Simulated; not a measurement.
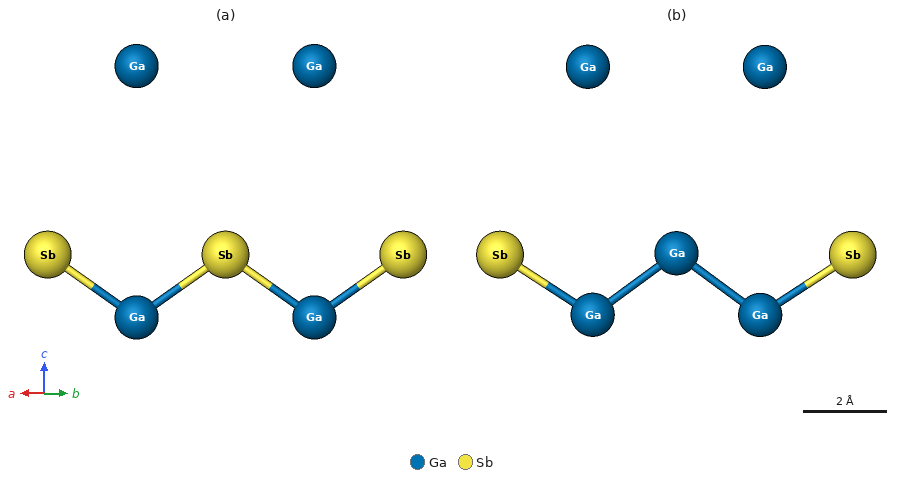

Left: perfect GaSb. Right: the same region with one point defect, after relaxing the atoms in a supercell of 64 sites. Style: ball-and-stick. Shown: the atoms within 5.4 Å of one point, in a slice 4.2 Å thick across the line of sight, along [110].

All numbers below come from an electronic-structure code, DFT, PBEsol, PAW, plane waves. (plane-wave cutoff 420 eV; k-point mesh 1 × 1 × 1; mesh shifted by (0.25, 0.25, 0.25); no spin polarisation) Fermi-Dirac smearing of 0.01 eV. A uniform background neutralises the charged cell. The axes drawn are those of the host's conventional cell.

### Which defect is it?

An antimony atom is replaced by gallium.

The charge state of the cell is +2.

### What does the relaxation do around it?

In the host the Sb atom has 4 Ga at 2.65 Å; the Ga atom ends with 4 Ga at 2.42 to 2.53 Å. Of the host's atoms, a gallium atom moves furthest from its site, by 0.17 Å. The Ga atom itself moves 0.06 Å from where it was put.

Limits of the set-up: the cell is charged, on a uniform background, and energies carry no finite-size correction.

Time and hardware: the PBEsol relaxation behind this (64 atoms in its input) took 4.4 s of wall time on one NVIDIA GB200 GPU, with 8 threads of Arm Neoverse V2. The machine was shared, so the time is rough. The program was a development build.
